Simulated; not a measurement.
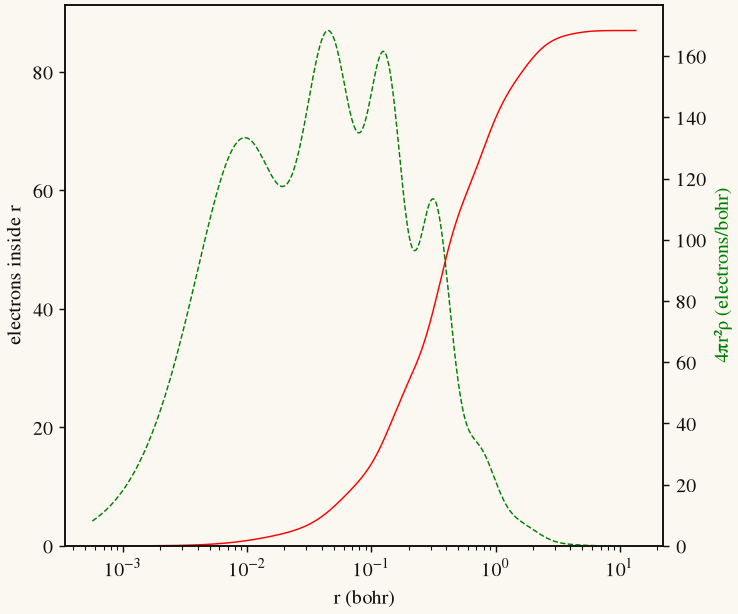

The Ra⁺ ion; electrons: [Rn] 7s1. Method: Dirac Kohn-Sham, LDA (Slater exchange, Perdew-Zunger correlation), spin-unpolarised, spherical densities, finite nucleus; computed with the in-house radial solver.

The plot shows the number of electrons inside radius r (solid) and the radial density 4πr²ρ (dashed).

Question: What does the plot show?

Answer: The count levels off at 87 electrons. Half of them lie within 0.348 bohr, 90 % within 1.43 bohr and 99 % within 3.63 bohr. The radial density has minima at 0.0192, 0.0792 and 0.224 bohr, where the count stands at 2.0, 10.9 and 30.1; these part the shells that the density resolves.

Time and hardware: the run behind this needed 0.22 s of wall time on one thread (processor not recorded).
